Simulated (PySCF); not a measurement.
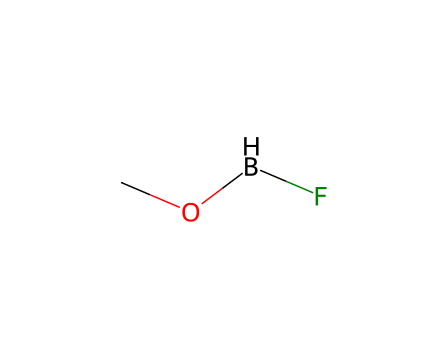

The picture comes from a calculation with PySCF.

2D structure.

Write the SMILES.

Answer. COBF

Give the formula, hydrogens included.

Answer. CH4BFO.

The PBE0-D3(BJ)/def2-SVP geometry optimisation behind this (8 atoms in its input) took 20 s on one thread (processor not recorded).
